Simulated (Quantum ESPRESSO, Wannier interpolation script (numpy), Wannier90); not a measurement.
# 2H FeI2 monolayer: anisotropy of the anomalous Hall effect, part 2 of 2

Aim: see how the Hall vector of 2H FeI2 monolayer follows the direction of the moments.

Quantum ESPRESSO and Wannier90; PBE, plane waves, spinors with spin–orbit coupling; Wannier interpolation.

So far. Step 3 (Relaxation): Over 10 geometries the lattice constant goes from 3.714 to 3.821 Å and the thickness between the outer atoms from 3.59 to 3.55 Å; the total force ends at 0.0014 eV/Å. Step 4 (SCF on spinors, Quantum ESPRESSO): The run ends ferromagnetic, in the typed pattern.

## (8) Interpolation on dense meshes

Level of this step: Wannier interpolation of PBE plane-wave DFT on spinors with spin-orbit coupling, PseudoDojo norm-conserving fully relativistic potentials; rigid bands, intrinsic parts; majority spin along the axis (Wannier interpolation script (numpy)).

The Berry curvature peaks sharply where spin–orbit coupling splits states near the Fermi energy, so the sum is repeated on finer meshes, and a temperature smooths the occupation step.

A script takes Wannier90's subspace and gauge as they are, with no iterations of its own, and reads the exact spin matrices. Pairs of states closer than 0.02 eV are damped in the spin and orbital sums (the key broadening serves the optics alone). Meshes are rounded to multiples of the Wannier mesh, and the results are averaged over the point group, which imposes its zeros and equalities. The cell holds 16.5 Å along the normal, vacuum included. Logs give S/cm of that cell; tables and results give the sheet's conductance, and components with a current or field along the normal have no meaning. The axis is that of the majority spin, which the programs print as a positive magnetization.

Input file berry.in:

```
seed = w
model = wannier90
reduce_mesh = true
fermi_energy = 0.20528
temperature = 100
threads = 4
moments = 0.000 0.000 3.404  -0.000 0.000 0.184  0.000 -0.000 0.184
meshes = 48 48 1  104 104 1  160 160 1
outer_window = -13.94 17.28
frozen_window = -13.94 3.24
broadening = 0.05
plane = -0.5 -0.5 -0.0  1 0 0  0 1 0
plane_points = 61
filled_bands = 22
```

The run is started by

```sh
$ python berry.py berry.in
```

What it wrote:

```text
Wannier interpolation of Berry-phase quantities

 bands 94, functions 28, k-points 16 (4 4 1), neighbours 8
 states in the outer window: 82 to 93; frozen: 26 to 28
 subspace: Omega_I = 33.0415 A^2 [...]; least singular value of the projections 3.71e-01; [...]; share on the trial orbitals 0.9483
 total spread 45.7821 A^2
   n      centre (A)                     spread (A^2)
   1    0.0000    0.0000    8.2550     3.8672
   2    0.0000    0.0000    8.2550     3.2697
   3    0.0000    0.0000    8.2550     0.5853
   4    0.0000    0.0000    8.2550     0.8227
   5    0.0000   -0.0028    8.2550     0.5447
   6    0.0000   -0.0038    8.2550     0.7512
[...]
sums are averaged over 12 operations of the point group (6 with time reversal)
 model ready after 1 s

 anomalous Hall conductivity at the Fermi level (S/cm)
   mesh            T = 0: yz          zx          xy    |  T: yz          zx          xy       seconds   points summed
   48   48    1          0.0         0.0        -1.8  |         0.0         0.0        -9.9       1.0      2304
  104  104    1          0.0         0.0         0.0  |         0.0         0.0        -8.4       0.8      2016
  160  160    1          0.0         0.0         0.0  |         0.0         0.0        -8.3       1.9      4592
 mesh 48 48 1: spin Hall z:xy x:yz y:zx      -8.5      -0.9       0.8; orbital     161.1      -4.3     101.4; Nernst   0.000   0.000  -0.188
 mesh 104 104 1: spin Hall z:xy x:yz y:zx      -7.9      -0.9       0.8; orbital     162.4      -4.3     100.9; Nernst   0.000   0.000  -0.179
 mesh 160 160 1: spin Hall z:xy x:yz y:zx      -7.8      -0.9       0.8; orbital     162.4      -4.3     100.9; Nernst   0.000   0.000  -0.186
 largest part removed by the averaging on the shifted mesh 48 48 1 (noise of model and mesh): ahc 0, shc 0, ohc 0

 at the Fermi level, T = 100 K: states below 22.000, density of states 0.026 /eV a cell
 anomalous Nernst conductivity yz zx xy (A/(m K)):     0.000     0.000    -0.186
 plasma energies xx yy zz (eV):    0.075    0.075    0.000
 spin moment of the model (muB):    0.000    0.000    3.983
 orbital moment about the atoms (muB):   0.0000   0.0000   0.2067
 spin Hall conductivity ((hbar/e) S/cm); rows current, columns field
   x         0.0        0.0        0.0
             0.0        0.0       -0.9
             0.0       -0.8        0.0
   y         0.0        0.0        0.9
             0.0        0.0        0.0
             0.8        0.0        0.0
   z         0.0       -7.8        0.0
             7.8        0.0        0.0
             0.0        0.0        0.0
 orbital (atom-centred) Hall conductivity ((hbar/e) S/cm); rows current, columns field
   x         0.0        0.0        0.0
             0.0        0.0       -4.3
             0.0     -100.9        0.0
   y         0.0        0.0        4.3
             0.0        0.0        0.0
           100.9        0.0        0.0
   z         0.0      162.4        0.0
          -162.4        0.0        0.0
             0.0        0.0        0.0
[...]
curvature map on 61 x 61 points: largest |Omega| x y z (A^2)        0.0        0.0      708.0

 hybrid Wannier centres of the lowest 22 bands of the model
   normal  place   least direct gap (eV)   Chern number
   b3      0.0          0.063                  0

 done after 7 s
```

The job ended after 7.1 s (4 threads of Arm Neoverse V1, shared host; peak memory 0.14 GiB).

The model follows the run's bands within 1.54 eV of the Fermi energy to 15 meV r.m.s. and 73 meV at worst, inside the 50 and 400 meV that were set as limits.

On the meshes from coarse to fine the Hall conductance at 100 K reads -0.042, -0.036 and -0.035 e²/h. The value is small.

On the meshes from coarse to fine the spin Hall component z:xy at 100 K reads -0.036, -0.034 and -0.033 (hbar/e) e²/h. The value is small.

The flow of the hybrid Wannier centres of the lowest 22 bands gives Chern number 0.

T = 100 K, mesh [160, 160, 1]. The anomalous Hall conductivity, xy by shift of the Fermi energy, zero at the neutral filling:

```csv
shift of the Fermi energy (eV),"anomalous Hall conductivity, xy (e²/h)"
-1.4,-0.512
-1.2,-0.788
-1.0,-0.498
-0.8,-0.899
-0.6,-0.737
-0.4,-0.488
-0.2,-0.335
0.0,-0.0350
0.2,-0.078
0.4,-0.397
0.6,0.234
0.8,0.493
1.0,0.849
1.2,0.213
1.4,-0.0870
```

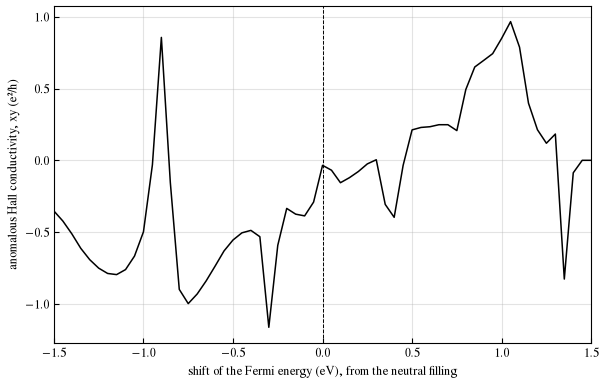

Anomalous Hall conductivity, xy, plotted against shift of the Fermi energy.

T = 100 K, mesh [160, 160, 1]. Spin Hall conductivity, z:xy against shift of the Fermi energy, zero at the neutral filling:

```csv
shift of the Fermi energy (eV),"spin Hall conductivity, z:xy ((hbar/e) e²/h)"
-1.4,0.531
-1.2,0.491
-1.0,0.275
-0.8,0.441
-0.6,0.357
-0.4,0.117
-0.2,-0.081
0.0,-0.0330
0.2,-0.047
0.4,-0.181
0.6,0.0890
0.8,0.222
1.0,0.393
1.2,0.0980
1.4,-0.0650
```

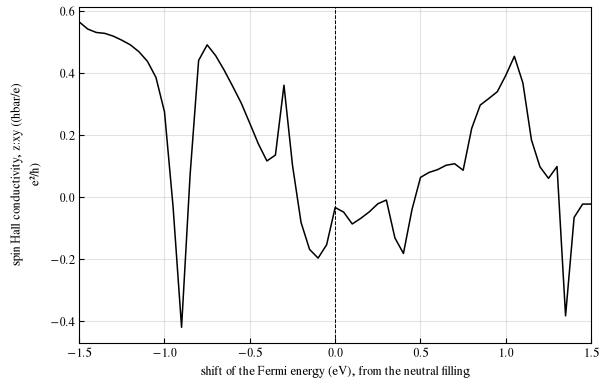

Spin Hall conductivity, z:xy against shift of the Fermi energy.

## (9) SCF on spinors, Quantum ESPRESSO

The moments are set along another axis, and the chain is run anew.

Starting order: parallel moments, majority spin along (1.00, 0.00, 0.00).

Input file scf.in:

```
&control
  calculation = 'scf', prefix = 'w', outdir = './tmp', pseudo_dir = './pseudo'
/
&system
  ibrav = 0, nat = 3, ntyp = 2
  ecutwfc = 77
  occupations = 'smearing', smearing = 'fd', degauss = 0.003675
  nbnd = 39
  noncolin = .true., lspinorb = .true.
  starting_magnetization(1) = 0.375, angle1(1) = 90.0000, angle2(1) = 0.0000
/
&electrons
  conv_thr = 1e-09, mixing_beta = 0.4, mixing_mode = 'plain', electron_maxstep = 100
/
CELL_PARAMETERS angstrom
 3.82139210 0.00000000 0.00000000
 -1.91069605 3.30942264 0.00000000
 0.00000000 0.00000000 16.51000000
ATOMIC_SPECIES
 Fe 1.0 Fe.upf
 I 1.0 I.upf
ATOMIC_POSITIONS crystal
 Fe 0.00000000 0.00000000 0.50000000
 I 0.33333333 0.66666667 0.60765454
 I 0.33333333 0.66666667 0.39234546
K_POINTS automatic
 6 6 1 0 0 0
```

The run is started by

```sh
$ OMP_NUM_THREADS=1 mpirun -n 4 pw.x -nk 4 -in scf.in > scf.out
```

What it wrote:

```text
[excerpt: banner, timings and solver notes left out]
[banner, memory and clock lines left out]
     bravais-lattice index     =            0
     lattice parameter (alat)  =       7.2214  a.u.
     unit-cell volume          =    1409.0211 (a.u.)^3
     number of atoms/cell      =            3
     number of atomic types    =            2
     number of electrons       =        30.00
[...]
xc contribution           =     -51.53012882 Ry
     ewald contribution        =     180.09615729 Ry
     total magnetization       =     3.97    -0.00    -0.00 Bohr mag/cell
     absolute magnetization    =     4.05 Bohr mag/cell
     convergence has been achieved in  14 iterations
     XML data file, charge density, pseudopotentials, collected wavefunctions
                                        0.00s GPU  (     293 calls)
                                        0.00s GPU  (     293 calls)
[key lines of the parts left out:]
!    total energy              =    -302.43195099 Ry
the Fermi energy is     0.1813 ev
```

Wall time 2.9 min (4 MPI ranks).

Read from the output:

```yaml
fermi_energy: 0.1813 eV
magnetization: 3.97, 0, 0 μB
absolute_magnetization: 4.05 μB
```

The run ends ferromagnetic, in the typed pattern.

## (10) Wannier90

Wannier90 is run for this member, with no localisation steps.

Input file w.win:

```
num_wann = 28
num_bands = 94
exclude_bands = 1-8
dis_win_max = 17.28
dis_froz_max = 3.25
dis_num_iter = 100
dis_conv_tol = 1e-7
dis_mix_ratio = 0.8
num_iter = 0
conv_tol = 1e-6
conv_window = 4
num_print_cycles = 50
guiding_centres = true
spinors = true
spn_formatted = true
write_u_matrices = true
begin projections
f=0.000000,0.000000,0.500000:s;d
f=0.333333,0.666667,0.607655:s;p
f=0.333333,0.666667,0.392345:s;p
end projections
begin unit_cell_cart
ang
 3.82139210 0.00000000 0.00000000
 -1.91069605 3.30942264 0.00000000
 0.00000000 0.00000000 16.51000000
end unit_cell_cart
begin atoms_frac
Fe 0.00000000 0.00000000 0.50000000
I 0.33333333 0.66666667 0.60765454
I 0.33333333 0.66666667 0.39234546
end atoms_frac
mp_grid = 4 4 1
begin kpoints
 0.0000000000 0.0000000000 0.0000000000
 0.0000000000 0.2500000000 0.0000000000
 0.0000000000 0.5000000000 0.0000000000
 ... (the rest of the uniform mesh)
end kpoints
```

The run is started by

```sh
$ OMP_NUM_THREADS=1 mpirun -n 4 wannier90.x w > wannier90.out
```

What it wrote:

```text
[excerpt: banners, tables of k-points and intermediate centres left out]
                                    SYSTEM
                                    ------
                              Lattice Vectors (Ang)
                    a_1     3.821392   0.000000   0.000000
                    a_2    -1.910696   3.309423   0.000000
                    a_3     0.000000   0.000000  16.510000
                   Unit Cell Volume:     208.79539  (Ang^3)
                        Reciprocal-Space Vectors (Ang^-1)
                    b_1     1.644214   0.949287  -0.000000
[...]
 All done: wannier90 exiting
```

Read from the output:

- gauge-invariant spread: 33.03 Å²
- diagonal spread: 0.3259 Å²
- off-diagonal spread: 12.39 Å²
- total spread: 45.75 Å²

Interpolated by postw90 (geninterp) along a path through the zone, the model misses the run's bands near the Fermi energy by 14 meV r.m.s. (56 meV at most).

## (11) Sums over the zone

The same sums are made on Wannier90's model.

Input file berry.in:

```
seed = w
model = wannier90
reduce_mesh = true
fermi_energy = 0.18128
temperature = 100
threads = 4
moments = 3.405 0.000 -0.000  0.186 0.000 0.000  0.186 0.000 -0.000
meshes = 48 48 1  104 104 1  160 160 1
outer_window = -13.94 17.28
frozen_window = -13.94 3.25
broadening = 0.05
plane = -0.5 -0.5 -0.0  1 0 0  0 1 0
plane_points = 61
filled_bands = 22
```

The run is started by

```sh
$ python berry.py berry.in
```

What it wrote:

```text
Wannier interpolation of Berry-phase quantities

 bands 94, functions 28, k-points 16 (4 4 1), neighbours 8
 states in the outer window: 82 to 93; frozen: 26 to 28
 subspace: Omega_I = 33.0330 A^2 [...]; least singular value of the projections 3.71e-01; [...]; share on the trial orbitals 0.9484
 total spread 45.7501 A^2
   n      centre (A)                     spread (A^2)
   1    0.0000    0.0003    8.2550     3.5573
   2    0.0000    0.0003    8.2550     3.5573
   3    0.0000    0.0000    8.2550     0.7044
   4    0.0000    0.0000    8.2550     0.7044
   5    0.0000   -0.0033    8.2550     0.6478
   6    0.0000   -0.0033    8.2550     0.6478
[...]
sums are averaged over 4 operations of the point group (2 with time reversal)
 model ready after 1 s

 anomalous Hall conductivity at the Fermi level (S/cm)
   mesh            T = 0: yz          zx          xy    |  T: yz          zx          xy       seconds   points summed
   48   48    1          0.0         0.0         0.0  |         0.0         0.0         0.0       1.0      2304
  104  104    1          0.0         0.0         0.0  |         0.0         0.0         0.0       1.2      2928
  160  160    1          0.0         0.0         0.0  |         0.0         0.0         0.0       2.7      6736
 mesh 48 48 1: spin Hall z:xy x:yz y:zx      -5.7       2.1       2.6; orbital     170.4      -4.7     101.2; Nernst   0.000   0.000   0.000
 mesh 104 104 1: spin Hall z:xy x:yz y:zx      -5.7       2.1       2.6; orbital     170.4      -4.7     101.2; Nernst   0.000   0.000   0.000
 mesh 160 160 1: spin Hall z:xy x:yz y:zx      -5.7       2.1       2.6; orbital     170.4      -4.7     101.2; Nernst   0.000   0.000   0.000
 largest part removed by the averaging on the shifted mesh 48 48 1 (noise of model and mesh): ahc 0, shc 0, ohc 0

 at the Fermi level, T = 100 K: states below 22.000, density of states 0.002 /eV a cell
[...]
plasma energies xx yy zz (eV):    0.016    0.016    0.000
 spin moment of the model (muB):    3.973    0.000    0.000
 orbital moment about the atoms (muB):   0.1304   0.0000   0.0000
 spin Hall conductivity ((hbar/e) S/cm); rows current, columns field
   x         0.0        0.0        0.0
             0.0        0.0        2.1
             0.0       -3.2        0.0
   y         0.0        0.0        2.4
             0.0        0.0        0.0
             2.6        0.0        0.0
   z         0.0       -5.7        0.0
             6.3        0.0        0.0
             0.0        0.0        0.0
 orbital (atom-centred) Hall conductivity ((hbar/e) S/cm); rows current, columns field
   x         0.0        0.0        0.0
             0.0        0.0       -4.7
             0.0     -100.9        0.0
   y         0.0        0.0        5.5
             0.0        0.0        0.0
           101.2        0.0        0.0
   z         0.0      170.4        0.0
          -170.7        0.0        0.0
             0.0        0.0        0.0
[...]
curvature map on 61 x 61 points: largest |Omega| x y z (A^2)        0.9        0.2      137.2

 hybrid Wannier centres of the lowest 22 bands of the model
   normal  place   least direct gap (eV)   Chern number
   b3      0.0          0.127                  0

 done after 8 s
```

It took 8.2 s on 4 threads; peak memory 0.14 GiB.

The model follows the run's bands within 1.57 eV of the Fermi energy to 14 meV r.m.s. and 56 meV at worst, inside the 50 and 400 meV that were set as limits.

The flow of the hybrid Wannier centres of the lowest 22 bands gives Chern number 0.

The magnetic point group allows no Hall current in the plane, so the Hall and Nernst sums vanish at every filling.

## (12) Trends

```csv
run,"Hall conductance, xy (e²/h)","miss along the path near the Fermi energy, r.m.s. (eV)"
"spin along (0.00, 0.00, 1.00)",-0.035,0.0146
"spin along (1.00, 0.00, 0.00)",0,0.0135
```

```csv
run,least direct gap of the model (eV),Chern number
"spin along (0.00, 0.00, 1.00)",0.063,0
"spin along (1.00, 0.00, 0.00)",0.127,0
```

## (13) Results

* Hall conductance, xy, spin along (0.00, 0.00, 1.00): -0.035 e²/h
* Hall conductance, xy, spin along (1.00, 0.00, 0.00): 0 e²/h

The sheet's Hall conductance is -0.035 e²/h with the spin along the normal and 0 e²/h with it in the plane, where the symmetry of this direction forbids it at every filling. The Chern number of the lowest bands stays 0 over the series. The free energy is lowest for spin along (1.00, 0.00, 0.00), by 3.9 meV a cell; on these meshes that difference is a rough guide at best. Only the intrinsic part is computed; wherever there are carriers, scattering adds side-jump and skew parts of either sign. The typed magnetic state was kept; it was not shown to be the lowest, and a real sample may order otherwise. Without a Hubbard U, semilocal functionals describe the d shells of such compounds poorly.

[Logs and program files are shortened in this print: banners, set-up blocks, solver, clock and traceback lines can be left out without a mark of their own.]

[Logs are printed without paths, hosts, clocks, repeated set-up lines and the standing remarks that a program may print on its own settings, such as how far it seeks lower states.]

[Hosts, paths, dates, database ids (printed as entryN), source tags and the programs' standing remarks are cut or masked in the printed files.]

[Where a cell is said to come from a database of computed structures, the database is the Materials Project.]

[Lattice constants of own cells that a recipe calls measured were typed without a cited source.]

[This study's Quantum ESPRESSO runs used version 7.5.]
